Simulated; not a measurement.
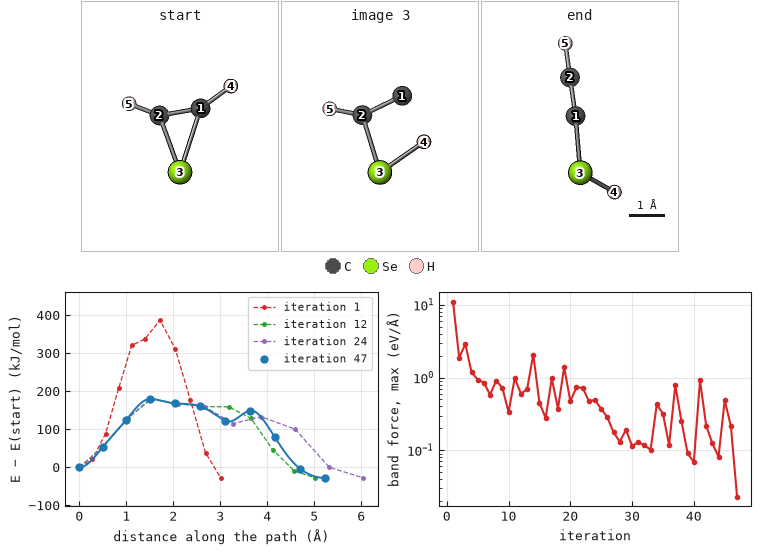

NEB run on C2H2Se. Images are numbered from 0 (start) to 10 (end). The plot follows the band through its iterations. A ball-and-stick model, seen at a tilt.

These are results of RKS PBE0-D4/def2-SVPD, not measurements.

Input
```yaml
crystal:
  periodic: [false, false, false]
  atoms:
    - { symbol: C, position_ang: [-0.521108, -0.27592, -0.298424] }
    - { symbol: C, position_ang: [0.369815, 0.525786, 0.153281] }
    - { symbol: Se, position_ang: [0.794279, -1.312655, 0.762288] }
    - { symbol: H, position_ang: [-1.425486, -0.461472, -0.868103] }
    - { symbol: H, position_ang: [0.782509, 1.524261, 0.250958] }
basis:
  gaussian: { orbitals: def2-SVPD }
hamiltonian:
  xc: pbe0
  dispersion: d4
neb:
  order_check: false
  images: 9
  f_tol: 0.03
  max_iterations: 60
  final_atoms:
    - { symbol: C, position_ang: [0.20283214, -0.00151887, 0.13545016] }
    - { symbol: C, position_ang: [0.62266019, 1.13507313, 0.21354254] }
    - { symbol: Se, position_ang: [-0.30989051, -1.75378611, 0.10468811] }
    - { symbol: H, position_ang: [-1.50225014, -1.52286098, -0.73092297] }
    - { symbol: H, position_ang: [0.98665732, 2.14309284, 0.27724215] }
  initial_path:
    images:
      - { positions_ang: [[-0.521108, -0.27592, -0.298424], [0.369815, 0.525786, 0.153281], [0.794279, -1.312655, 0.762288], [-1.425486, -0.461472, -0.868103], [0.782509, 1.524261, 0.250958]] }
      - { positions_ang: [[-0.5380159, -0.1540965, -0.33137113], [0.38209215, 0.57061086, 0.15337393], [0.69379138, -1.29590357, 0.69239191], [-1.38462103, -0.6422785, -0.80872223], [0.84676241, 1.52166772, 0.29432753]] }
      - { positions_ang: [[-0.55492381, -0.032273, -0.36431826], [0.3943693, 0.61543572, 0.15346685], [0.59330376, -1.27915215, 0.62249581], [-1.34375607, -0.82308501, -0.74934147], [0.91101581, 1.51907443, 0.33769707]] }
      - { positions_ang: [[-0.57183171, 0.08955049, -0.3972654], [0.40664645, 0.66026059, 0.15355978], [0.49281614, -1.26240072, 0.55259972], [-1.3028911, -1.00389151, -0.6899607], [0.97526922, 1.51648115, 0.3810666]] }
      - { positions_ang: [[-0.58873961, 0.21137399, -0.43021253], [0.4189236, 0.70508545, 0.15365271], [0.39232852, -1.2456493, 0.48270362], [-1.26202614, -1.18469801, -0.63057994], [1.03952263, 1.51388787, 0.42443613]] }
      - { positions_ang: [[-0.60564752, 0.33319749, -0.46315966], [0.43120076, 0.74991031, 0.15374563], [0.2918409, -1.22889787, 0.41280753], [-1.22116117, -1.36550452, -0.57119917], [1.10377603, 1.51129459, 0.46780567]] }
      - { positions_ang: [[-0.44395158, 0.26625422, -0.34343769], [0.46949264, 0.82694288, 0.16570502], [0.17149462, -1.33387552, 0.35118364], [-1.27737897, -1.39697581, -0.60314393], [1.08035229, 1.63765424, 0.42969296]] }
      - { positions_ang: [[-0.28225565, 0.19931094, -0.22371573], [0.50778453, 0.90397544, 0.1776644], [0.05114834, -1.43885317, 0.28955976], [-1.33359676, -1.4284471, -0.63508869], [1.05692855, 1.76401389, 0.39158026]] }
      - { positions_ang: [[-0.12055972, 0.13236767, -0.10399377], [0.54607641, 0.981008, 0.18962378], [-0.06919794, -1.54383082, 0.22793588], [-1.38981455, -1.4599184, -0.66703345], [1.0335048, 1.89037354, 0.35346756]] }
      - { positions_ang: [[0.04113621, 0.0654244, 0.0157282], [0.5843683, 1.05804057, 0.20158316], [-0.18954422, -1.64880847, 0.16631199], [-1.44603234, -1.49138969, -0.69897821], [1.01008106, 2.01673319, 0.31535486]] }
      - { positions_ang: [[0.20283214, -0.00151887, 0.13545016], [0.62266019, 1.13507313, 0.21354254], [-0.30989051, -1.75378611, 0.10468811], [-1.50225014, -1.52286098, -0.73092297], [0.98665732, 2.14309284, 0.27724215]] }
```

Launched with:
```bash
dft run input.yaml --threads 2 --pin off --max-ram 3072MiB --backend cpu --events-out ev --progress --plain --runs-dir out
```

Q: How did the profile develop, and is the result final?

A: The run is converged, with reservations. The band converged in 47 iterations. The largest component of the band force went from 11 to 0.023 eV/Å. The climbing image converged on the top of the path. Its vibrational analysis gives one imaginary mode (629i cm⁻¹), as a transition state must have. The first iteration put the highest image at 386.9 kJ/mol. The highest point, image 3, lies 179.8 kJ/mol above the start and 207.6 kJ/mol above the end; the end is at −27.8 kJ/mol relative to the start. The profile has 2 maxima (images 3, 7) with a dip at image 6 (+122.6 kJ/mol), so the process runs in steps.

Wall times: PBE0-D4/def2-SVPD vibrational analysis, 11 s; PBE0-D4/def2-SVPD path search (5 atoms), 4.5 min. They ran on 2 threads of AMD EPYC 9R45 (Zen 5). This isn't a like-for-like benchmark. The hosts were shared, and the program was a development build.
